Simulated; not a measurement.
**Single-point calculation, with input and output: Y₃AlN₄**

The run: single-point calculation of Y₃AlN₄ (P4/mmm, 8 atoms in the cell). Method and program: DFT, PBE, plane waves, PAW, no spin polarisation.

The structure was made by a generator, so it may or may not be a known phase.

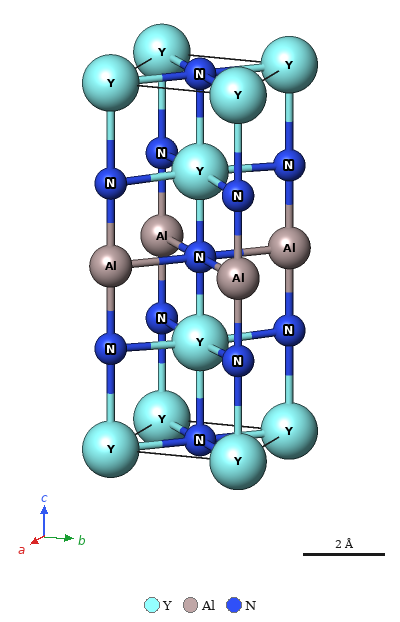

Figure 1. The structure (ball-and-stick view of the cell of the calculation, seen slightly off an axis).

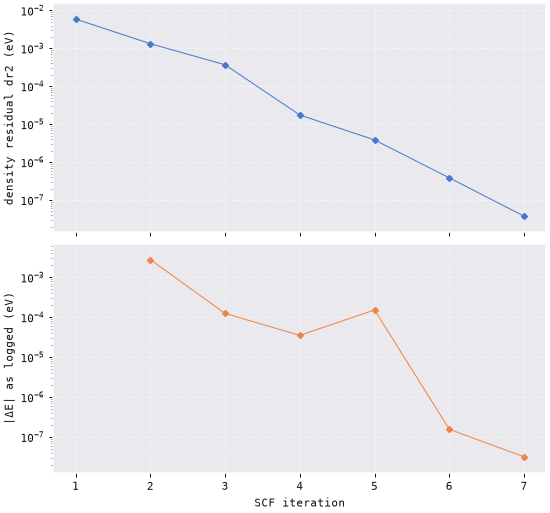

Figure 2. Convergence of the self-consistent field: density residual dr2 and size of the energy change against the SCF iteration. The residual falls at every step.

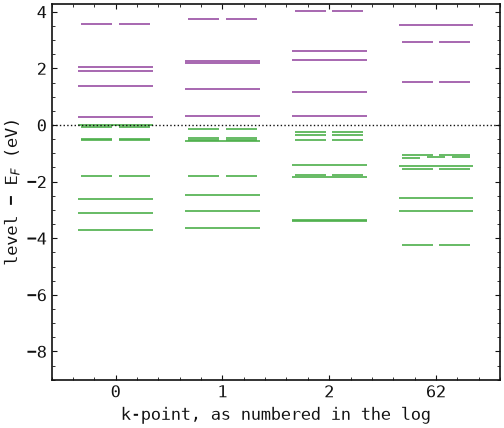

Figure 3. Kohn–Sham levels near the Fermi level (dotted) at the few k-points that the log prints; levels within 0.02 eV of each other stand side by side. Among these points the highest filled and lowest empty levels are 0.28 eV apart, which is the gap on the mesh.

The input and output of the run follow.

**The input**
```yaml
crystal:
  lattice:
    - [3.4065409208, 0.0, 0.0]
    - [0.0, 3.4065409208, 0.0]
    - [0.0, 0.0, 9.3647330703]
  atoms:
    - { symbol: "Y", position: [0.0, 0.0, 0.0] }
    - { symbol: "Y", position: [0.5, 0.5, 0.2664208894] }
    - { symbol: "Y", position: [0.5, 0.5, 0.7335791106] }
    - { symbol: Al, position: [0.0, 0.0, 0.5] }
    - { symbol: "N", position: [0.0, 0.0, 0.2744541567] }
    - { symbol: "N", position: [0.5, 0.5, 0.5] }
    - { symbol: "N", position: [0.0, 0.0, 0.7255458433] }
    - { symbol: "N", position: [0.5, 0.5, 0.0] }
basis:
  ecutwfc: 420
kpoints:
  mp_grid: { grid: [10, 10, 4] }
hamiltonian:
  xc: pbe
scf:
  occupations: { method: tetrahedron }
output:
  forces: true
  eigenvalues: true
  stress: true
```

Launch command:
```bash
dft run input.yaml --threads 1 --pin off --max-ram 2560MiB --backend cpu --events-out ev --progress --plain --runs-dir out
```

**Output**
```
Warning: output.forces, output.stress, relax.cell or npt_langevin: where a Kohn–Sham band that disperses or a degenerate level is filled in part under the method tetrahedron, the forces or the stress that this run publishes need not agree with its energy (scf.occupations.method in the input reference, under Limitations); prefer a smearing scheme for the forces or the stress
Engine: dft, x86_64-unknown-linux-gnu
Pseudopotentials: kind: paw
Pseudopotential: Y, paw, valence charge 11, recommended cutoff 420 eV (normal), Y.paw
Pseudopotential: Al, paw, valence charge 3, recommended cutoff 420 eV (normal), Al.paw
Pseudopotential: N, paw, valence charge 5, recommended cutoff 420 eV (normal), N.paw
Functional definition: PBE
  parameter kappa = 0.804
  parameter beta = 0.06672455060314922
  exchange = pbe_x(kappa = kappa, mu = beta*pi^2/3)
  correlation = pbe_c(beta = beta)
Crystal: 8 atoms, lattice volume = 108.673 Å³
Basis set: ecut = 420 eV, 2139 PW (Γ), exchange–correlation on 48×48×128 points (8 copies of the dense FFT grid, shifted against one another)
Bands: 36, of which v1, the nominal top of the filled ones, is band 28 counted from 1 (27 counted from 0)
Symmetry: 16 space group operations
Space group: P4/mmm (ITA 123), of the structure as read, at distance tolerance 4.8e-5 Å
k-points: 63 of 400
Non-local potential: Y, projectors of the file, l = 0: 3, l = 1: 2, l = 2: 2, l = 3: 1
Non-local potential: Al, projectors of the file, l = 0: 2, l = 1: 2, l = 2: 1
Non-local potential: N, projectors of the file, l = 0: 2, l = 1: 2, l = 2: 1
PAW form: soft (Blöchl's): semilocal exchange-correlation on the pseudo side does not see the compensation charge
PAW one-centre angular grid: Y, 590 points (default); XC on 64 Gauss nodes
PAW one-centre angular grid: Al, 110 points (default); XC on 64 Gauss nodes
PAW one-centre angular grid: N, 110 points (default); XC on 64 Gauss nodes
Initial density: superposition of atomic densities (neutral atoms: chi_scale 0, normalization atom), corrected by the library's trained network
Initial wavefunctions: pseudopotential atomic-orbital guess
Functional: x = pbe(κ = 0.804, μ = 0.2195149727645171), c = pbe(β = 0.06672455060314922)
SCF iter   1: F=—  HF=-13630.356813 eV  |F-HF|=—  |Δ(HF+E_count)|=         —  Δρ=2.57e-3  dr2=5.94e-3  ethr=1.77e-3  ⟨swp⟩=5.9  Hψ=9202  notcnv=0
preconditioner: auto → Resta (q_TF=auto, 2.443 Å⁻¹)  ε∞=3.9  [insulator: Δε(μ)=0.312 eV  Ē_g=14.898 eV  n_scr=26 (ndim 8)  ℏωp=25.2 eV  f_vac=0.000  ε∞_Penn≈3.9]
SCF iter   2: F=—  HF=-13630.354022 eV  |F-HF|=—  |Δ(HF+E_count)|=   2.79e-3  Δρ=1.47e-3  dr2=1.33e-3  ethr=1.06e-5  ⟨swp⟩=2.1  Hψ=4329  notcnv=0  defer=170
SCF iter   3: F=—  HF=-13630.353898 eV  |F-HF|=—  |Δ(HF+E_count)|=   1.25e-4  Δρ=6.05e-4  dr2=3.69e-4  ethr=2.37e-6  ⟨swp⟩=2.1  Hψ=3256  notcnv=0  defer=171
SCF iter   4: F=—  HF=-13630.353862 eV  |F-HF|=—  |Δ(HF+E_count)|=   3.53e-5  Δρ=1.30e-4  dr2=1.75e-5  ethr=6.59e-7  ⟨swp⟩=2.0  Hψ=3295  notcnv=0  defer=171
SCF iter   5: F=—  HF=-13630.354015 eV  |F-HF|=—  |Δ(HF+E_count)|=   1.53e-4  Δρ=6.62e-5  dr2=3.85e-6  ethr=3.13e-8  ⟨swp⟩=2.3  Hψ=3977  notcnv=0  defer=171
SCF iter   6: F=—  HF=-13630.354015 eV  |F-HF|=—  |Δ(HF+E_count)|=   1.56e-7  Δρ=1.82e-5  dr2=3.85e-7  ethr=6.88e-9  ⟨swp⟩=2.1  Hψ=3356  notcnv=0  defer=171
SCF iter   7: F=-13630.354015 eV  HF=-13630.354015 eV  |F-HF|=5.82e-9  |Δ(HF+E_count)|=   3.20e-8  Δρ=5.72e-6  dr2=3.75e-8  ethr=1.79e-10  ⟨swp⟩=6.6  Hψ=7948  notcnv=0
SCF 1 converged in 7 iterations: F = -13630.354015 eV  dr2 = 3.75e-8
  greatest PAW one-centre occupation: 0.994 electrons in one spin orbital (limit 2), on the Y atom at site 2 (counted from 0), in its partial waves of l = 0
SCF converged after 7 iterations
Stability not checked: this state was not tested for a lower state beside it, because cold or Methfessel-Paxton smearing, or corrected tetrahedra, fill the levels in a way that the test cannot read (fill_not_monotonic; see scf.lower_state_search)
Free energy (F): -13630.354015 eV
Harris-Foulkes:  -13630.354015 eV  (|F-HF|=5.82e-9)
Internal energy: -13630.354015 eV  (E = F + TS)
E sigma→0 (E₀):  -13630.354015 eV
Fermi energy:    11.362514 eV
--- Per-component energies (eV) ---
  E_band       = -136.224171
  E_kinetic    = 1468.635910
  E_local      = -2236.812959  (includes V_loc(G=0)·N_el)
  E_nonlocal   = 338.349812
  E_hartree    = 736.704852
  E_xc         = -807.997820
  E_vxc        = -942.360363  (∫ρ·V_xc dr)
  E_paw        = -9450.313785  (= ΣΔE_a)
  E_vpaw       = -237.445479  (= ΣTr[D̂ρ^β])
  E_aug_tail   = 0.000383  (compensation charges beyond the density's cutoff)
  E_ewald      = -3678.920407
  E_smearing   = -0.000000  (= −TS)
  E_closure    = 0.000000  (closes the sum)
  Σ components = -13630.354015   (vs F -13630.354015, Δ=0.00e0)
--- Forces (eV/Å), atoms counted from 1 ---
  atom   1  Y      0.00000000     0.00000000     0.00000000
  atom   2  Y      0.00000000     0.00000000     0.00819495
  atom   3  Y      0.00000000     0.00000000    -0.00819495
  atom   4  Al    -0.00000000     0.00000000     0.00000000
  atom   5  N      0.00000000     0.00000000    -0.00262651
  atom   6  N      0.00000000     0.00000000     0.00000000
  atom   7  N      0.00000000     0.00000000     0.00262651
  atom   8  N      0.00000000     0.00000000     0.00000000
  max |Σ_I F_I| component: 4.34e-19 eV/Å
--- Stress (GPa, compression-positive) ---
        0.034935       0.000000       0.000000
        0.000000       0.034935       0.000000
        0.000000       0.000000       0.026825
  P = ⅓ Tr σ = 0.0322 GPa (0.322 kbar)
--- Band table (eV; the first three rows and the last of 63) ---
  k-point 0: bands = ["-29.7852", "-29.1064", "-29.1040", "-10.1141", "-9.6342", "-9.6342", "-9.5888", "-9.2510", "-9.0196", "-9.0196", "-9.0048", "-9.0048", "-2.2516", "-1.5225", "-1.3567", "-0.7875", "7.6440", "8.2692", "8.7430", "9.5684", "9.5684", "10.8214", "10.8214", "10.8741", "10.8741", "11.3054", "11.3054", "11.3625", "11.6396", "12.7499", "13.2802", "13.4163", "14.9200", "14.9200", "16.5703", "16.7183"]
  k-point 1: bands = ["-29.7852", "-29.1077", "-29.1028", "-10.1258", "-9.6342", "-9.6342", "-9.5338", "-9.2971", "-9.0222", "-9.0222", "-9.0022", "-9.0022", "-2.1657", "-1.6083", "-1.3386", "-0.8206", "7.7119", "8.3116", "8.8897", "9.5738", "9.5738", "10.8002", "10.8224", "10.8224", "10.9147", "10.9147", "11.2272", "11.2272", "11.6656", "12.6265", "13.5424", "13.6400", "15.1226", "15.1226", "16.3211", "16.7256"]
  k-point 2: bands = ["-29.7852", "-29.1084", "-29.1020", "-10.1366", "-9.6341", "-9.6341", "-9.4142", "-9.4088", "-9.0243", "-9.0243", "-9.0002", "-9.0002", "-2.0354", "-1.7385", "-1.3192", "-0.8549", "7.9801", "8.0005", "9.5419", "9.5793", "9.5793", "9.9527", "10.8237", "10.8237", "10.9934", "10.9934", "11.1120", "11.1120", "11.6950", "12.5235", "13.6456", "13.9653", "15.3971", "15.3971", "16.0986", "16.7317"]
  k-point 62: bands = ["-29.6868", "-29.0107", "-29.0092", "-10.1465", "-10.1465", "-9.8757", "-9.5260", "-9.5260", "-9.4671", "-9.4671", "-9.3791", "-9.2751", "-1.4740", "-1.4273", "-1.1942", "-0.3886", "7.1144", "7.1144", "8.3109", "8.7835", "9.8068", "9.8068", "9.8965", "10.2082", "10.2157", "10.2157", "10.2974", "10.2974", "12.8951", "12.8951", "14.3092", "14.3092", "14.8924", "18.0281", "18.3163", "18.3163"]
```

**Results in brief**

- outcome: converged
- space group (tolerance 0.01 Å): P4/mmm (123)
- electrons treated: 56
- free energy: −13630.3540 eV
- Fermi energy: 11.363 eV
- gap on the k-point mesh: 0.28 eV
- pressure: 0.03 GPa
- largest force (length of the vector): 0.008 eV/Å
- hardware: 1 thread of Intel Xeon (Sapphire Rapids), 64 GiB of memory available, shared host
- wall time: 9.5 s
- peak memory: 0.53 GiB

**Remarks**

Settings chosen away from the usual ones: scf.occupations.width removed; scf.occupations.method set to tetrahedron (from gaussian).
